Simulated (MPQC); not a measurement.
**CN− (cyanide) at 3 levels**

We compute a comparison of 3 runs (HF/def2-SVP, PBE0/6-31+G*, MP2/6-311G**) of CN− (cyanide). 

The calculation is run with MPQC 2.3.1.

3 further runs of the same task are left out: 3 that didn't finish.

**1. The molecule**

CN−: 2 atoms, total charge -1, spin state singlet. SMILES: `[C-]#N`. Geometry: relaxed at PBE0-D4/def2-TZVPD.

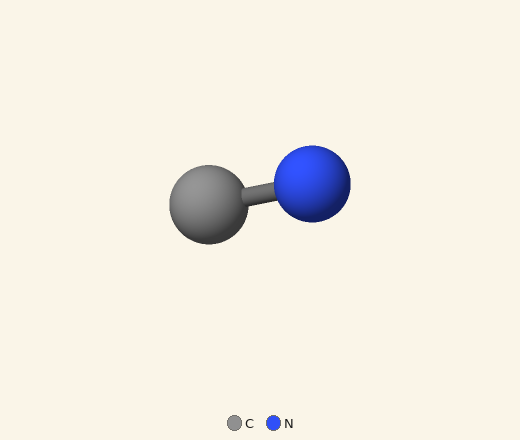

The structure, seen from a chosen angle (carbon grey, nitrogen blue).

**2. Energy and gradient at HF/def2-SVP (run 1)**

job.in reads:

```
molecule<Molecule>: (
  symmetry = c1
  unit = angstrom
  { atoms geometry } = {
    C  [ 0.499700      -0.161700       0.257300 ]
    N  [ -0.499700       0.161700      -0.257300 ]
  }
)
basis<GaussianBasisSet>: (
  name = "def2-SVP"
  molecule = $:molecule
  basisdir = "."
  puream = yes
)
mpqc: (
  checkpoint = no
  savestate = no
  restart = no
  do_energy = yes
  do_gradient = yes
  optimize = no
  mole<CLHF>: (
    molecule = $:molecule
    basis = $:basis
    total_charge = -1
    memory = 1000000000
    print_evals = yes
    print_npa = yes
    maxiter = 120
    value_accuracy = 1e-08
    guess_wavefunction<ExtendedHuckelWfn>: (
      molecule = $:molecule
      total_charge = -1
      multiplicity = 1
      basis<GaussianBasisSet>: (
        name = "STO-3G"
        molecule = $:molecule
      )
    )
  )
)
```

The basis set def2-SVP is read from a file made from the Basis Set Exchange's data (not shown).

On the command line:

```sh
$ mpqc job.in > job.out
```

The log of the run:

```text
MPQC: Massively Parallel Quantum Chemistry
[...]
  CLSCF::init: total charge = -1
[...]
  nbasis = 28
[...]
  iter     1 energy =  -91.6115834531 delta = 1.93317e-01
[...]
  LUMO is     8   A =   0.500660
  total scf energy =  -92.2197272874
[...]
Value of the MolecularEnergy:  -92.2197272874
  Gradient of the MolecularEnergy:
      1    0.0286821089
      2   -0.0092813628
      3    0.0147686745
      4   -0.0286821089
      5    0.0092813628
      6   -0.0147686745
  Function Parameters:
    value_accuracy    = 2.547639e-09 (1.000000e-08) (computed)
    gradient_accuracy = 2.547639e-07 (1.000000e-06) (computed)
    hessian_accuracy  = 0.000000e+00 (1.000000e-04)
[...]
      symmetry = c1
[...]
```

Wall time 0.16 s (1 thread of Arm Neoverse V1, shared host).

**3. Energy and gradient at PBE0/6-31+G(d) (spherical functions) (run 2)**

job.in reads:

```
% CN
molecule<Molecule>: (
   symmetry = c1
   unit = bohr
   { atoms geometry } = {
      C  [ 0.94429614    -0.30556871     0.48622653 ]
      N  [ -0.94429614     0.30556871    -0.48622653 ]
   }
)
basis<GaussianBasisSet>: (
   name = "6-31+G*"
   molecule = $:molecule
   basisdir = "."
   puream = yes
)
mpqc: (
   checkpoint = no
   savestate = no
   restart = no
   do_energy = yes
   do_gradient = yes
   optimize = no
   mole<CLKS>: (
      molecule = $:molecule
      basis = $:basis
      total_charge = -1
      memory = 1000000000
      print_evals = yes
      print_npa = yes
      maxiter = 120
      value_accuracy = 1e-08
      functional<SumDenFunctional>: (
         a0 = 0.25
         coefs = [ 0.75 1 ]
         funcs: [ <PBEXFunctional>: () <PBECFunctional>: () ]
      )
      integrator<RadialAngularIntegrator>: ( grid = xfine )
      guess_wavefunction<CLHF>: (
         molecule = $:molecule
         total_charge = -1
         memory = 1000000000
         value_accuracy = 1e-3
         basis<GaussianBasisSet>: (
            name = "MINI (Huzinaga)"
            molecule = $:molecule
         )
      )
   )
)
```

The basis set 6-31+G* is read from a file made from the Basis Set Exchange's data (not shown).

On the command line:

```sh
$ mpqc job.in > job.out
```

The log of the run:

```text
MPQC: Massively Parallel Quantum Chemistry
[...]
      CLSCF::init: total charge = -1
[...]
      nbasis = 10
[...]
      iter     1 energy =  -91.5062723228 delta = 6.10977e-01
[...]
  Integrated electron density error = -0.000039251046
  iter     1 energy =  -92.5273408410 delta = 1.41603e-01
  Integrated electron density error = 0.000001022602
  iter     2 energy =  -92.7350670165 delta = 4.07541e-02
[...]
  Integrated electron density error = 0.000000077406
  iter     9 energy =  -92.7447567937 delta = 1.28069e-06
  Integrated electron density error = 0.000000077406
  iter    10 energy =  -92.7447567938 delta = 6.08111e-07
  Integrated electron density error = 0.000000077406
  iter    11 energy =  -92.7447567937 delta = 1.70297e-07
[...]
  LUMO is     8   A =   0.201706
  total scf energy =  -92.7447567937
[...]
  Integrated electron density error = 0.000000059921
  Total Gradient:
[...]
Value of the MolecularEnergy:  -92.7447567937
  Gradient of the MolecularEnergy:
      1   -0.0230462819
      2    0.0074568720
      3   -0.0118683201
      4    0.0230462819
      5   -0.0074568720
      6    0.0118683201
  Closed Shell Kohn-Sham (CLKS) Parameters:
    Function Parameters:
      value_accuracy    = 9.841273e-09 (1.000000e-08) (computed)
      gradient_accuracy = 9.841273e-07 (1.000000e-06) (computed)
      hessian_accuracy  = 0.000000e+00 (1.000000e-04)
[...]
        symmetry = c1
[...]
```

It took 3.9 s on 1 thread of Arm Neoverse V1, shared host.

**4. Energy and gradient at MP2/6-311G(d,p) (run 3)**

mol.in reads:

```
% CN
molecule<Molecule>: (
  symmetry = c1
  unit = angstrom
  { atoms geometry } = {
    C  [ 0.499700 -0.161700 0.257300 ]
    N  [ -0.499700 0.161700 -0.257300 ]
  }
)
basis<GaussianBasisSet>: (
  name = "6-311G**"
  molecule = $:molecule
  basisdir = "."
  puream = yes
)
mpqc: (
  checkpoint = no
  savestate = no
  restart = no
  do_energy = yes
  do_gradient = yes
  optimize = no
  mole<MBPT2>: (
    molecule = $:molecule
    basis = $:basis
    memory = 1000000000
    method = mp
    nfzc = 2
    reference<CLHF>: (
      molecule = $:molecule
      basis = $:basis
      total_charge = -1
      memory = 1000000000
      print_evals = yes
      maxiter = 120
      value_accuracy = 1e-08
      guess_wavefunction<ExtendedHuckelWfn>: (
        molecule = $:molecule
        total_charge = -1
        multiplicity = 1
        basis<GaussianBasisSet>: (
          name = "STO-3G"
          molecule = $:molecule
        )
      )
    )
  )
)
```

The basis set 6-311G** is read from a file made from the Basis Set Exchange's data (not shown).

On the command line:

```sh
$ mpqc -o mol.out mol.in
```

The log of the run:

```text
MPQC: Massively Parallel Quantum Chemistry
[...]
  CLSCF::init: total charge = -1
[...]
  nbasis = 36
[...]
  iter     1 energy =  -91.6314975080 delta = 9.75940e-02
[...]
  LUMO is     8   A =   0.490658
  total scf energy =  -92.3189962662
[...]
  MP2 correlation energy [au]:         -0.291254873510
  MP2 energy [au]:                    -92.610251139704
[...]
Value of the MolecularEnergy:  -92.6102511397
  Gradient of the MolecularEnergy:
      1   -0.0375474233
      2    0.0121501268
      3   -0.0193335041
      4    0.0375474233
      5   -0.0121501268
      6    0.0193335041
[...]
        symmetry = c1
[...]
```

It took 0.99 s on 1 thread of Arm Neoverse V1, shared host.

**5. The series**

```
run                               level   starting guess  integration grid  energy (Eh)  HOMO energy (eV)  LUMO energy (eV)  HOMO–LUMO gap (eV)  wall time
  1                         HF/def2-SVP    huckel STO-3G                 –   -92.219727             -4.51             13.62               18.13     0.16 s
  2  PBE0/6-31+G* (spherical functions)  MINI (Huzinaga)             xfine   -92.744757             -1.40              5.49                6.88      3.9 s
  3                        MP2/6-311G**    huckel STO-3G                 –   -92.610251             -4.58             13.35               17.93     0.99 s
```

**6. Summary of results**

```
                                                    quantity         value
                                         run 3: total energy  -92.61025 Eh
                  run 3: HOMO energy (Hartree–Fock orbitals)      -4.58 eV
                  run 3: LUMO energy (Hartree–Fock orbitals)      13.35 eV
run 3: HOMO–LUMO gap (to an unbound level, set by the basis)      17.93 eV
          run 3: correlation energy (2 core orbitals frozen)    -291.3 mEh
                             run 3: largest force on an atom    2.260 eV/Å
```

All runs together took 5.1 s, the longest 3.9 s.
